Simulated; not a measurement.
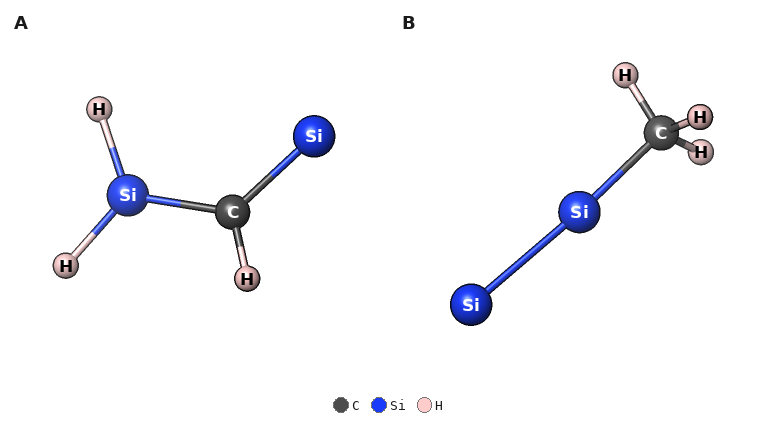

2 stationary structures of one formula. The species has charge +1 and is a spin singlet. Geometries: PBE-D4/def2-SVP. Electronic energies: PBE-D4/def2-SVP, without zero-point energy. No frequency run is at hand to confirm each as a minimum.

**Rank them by energy, lowest first.**

A is lowest (Cs); B lies 27.5 kcal/mol above it.

Of two timed runs behind this (inputs of 6 atoms), the shorter needed 17 s of wall time and the longer 37 s, on 2 threads of Arm Neoverse V2. The hosts were shared, so the times are rough. The program was a development build.
